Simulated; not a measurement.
**B2H4OSi: density, localisation and related maps**

Input

```
crystal:
  periodic: [false, false, false]
  atoms:
    - { symbol: B, position_ang: [-1.23972, 0.75195, -0.45239] }
    - { symbol: B, position_ang: [0.20409, 0.12489, -0.71493] }
    - { symbol: Si, position_ang: [1.05844, -0.78801, 0.78457] }
    - { symbol: O, position_ang: [0.81475, -2.23466, 1.15712] }
    - { symbol: H, position_ang: [-1.41086, 1.83701, -0.03338] }
    - { symbol: H, position_ang: [-2.22742, 0.13232, -0.59569] }
    - { symbol: H, position_ang: [-0.31886, 0.63642, -1.16482] }
    - { symbol: H, position_ang: [1.99423, 0.03767, 1.57754] }
basis:
  gaussian: { orbitals: "6-31G*" }
hamiltonian:
  xc: revpbe
  dispersion: d4
relax:
  f_tol: 0.02
  max_steps: 50
output:
  orbitals: {}
```

Run with:

```sh
dft run input.yaml --threads 1 --pin off --max-ram 2048MiB --backend cpu --events-out ev --progress --plain --runs-dir out
```

The fields are those of the run's last geometry, not of the input's.

All numbers below come from an electronic-structure code, RKS revPBE-D4/6-31G*.

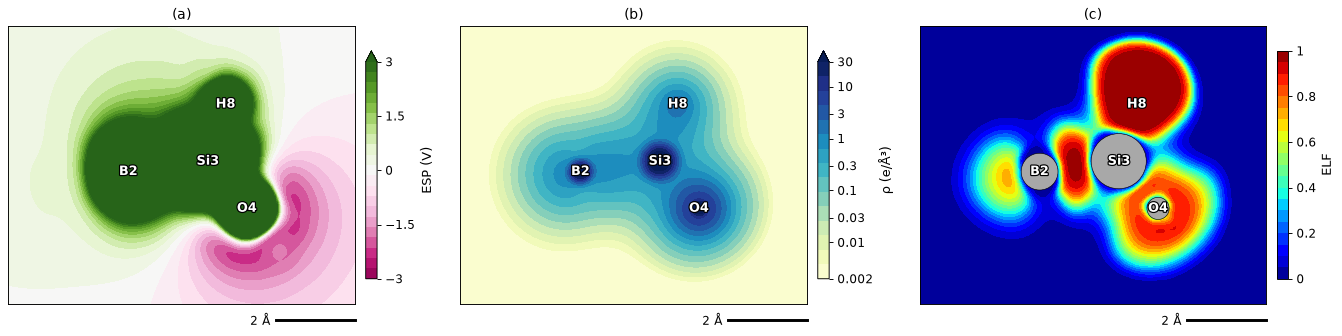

Figure 1. (a) molecular electrostatic potential; (b) electron density; (c) electron localisation function on the plane of atoms O4, Si3 and H8. Grey discs cover the atomic cores in the ELF map.

**What does the map show?**

The section cuts through B, Si, O and H sites. Si–O (1.56 Å): ρ at the midpoint is about 1.3 e/Å³; the ELF peaks at about 0.85 between the atoms; a short, strongly polar bond. Si–B (2.03 Å): ρ is about 0.75 e/Å³ halfway; the ELF peaks at about 1 between the atoms (a shared electron pair). Si–H (1.52 Å): the density is about 0.76 e/Å³ at the midpoint; the ELF climbs to about 1 towards the hydrogen, as it does in any bond to H. The ELF also peaks beside O4, away from the bonds: lone-pair regions. In this plane, outside the dense part of the molecule, the potential is most negative (−2.2 V) near O4.

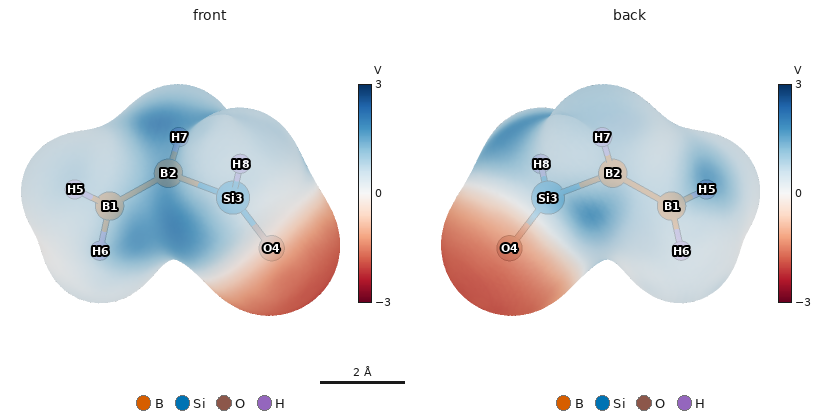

Figure 2. The molecular electrostatic potential painted on the density surface at 0.002 e/bohr³, seen from the front and from behind; red is negative and blue positive.

**Which sites attract a positive test charge, and which a negative one?**

A positive charge is drawn to the negative regions and a negative charge to the positive ones. The most negative region (about −1.9 V) lies over O4, the most positive (about +2.0 V) over B2 and Si3. O4 is a likely acceptor of a hydrogen bond.

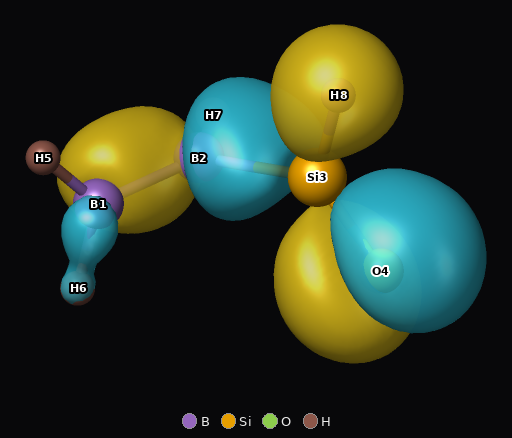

Figure 3. One frontier orbital at ±0.08 Å⁻³ᐟ² (yellow and cyan are the two phases), seen at a tilt.

**Which orbital is it: HOMO or LUMO?**

The HOMO, at −6.08 eV. Its weight (Hirshfeld) is mainly on O4 (about 60 %), Si3 (about 15 %), B2 (about 10 %) and H8 (about 5 %).

The revPBE-D4/6-31G* relaxation behind this (8 atoms in its input) took 70 s on one thread of Arm Neoverse N1, with a peak memory of 0.13 GiB. The host was shared, and the program was a development build.
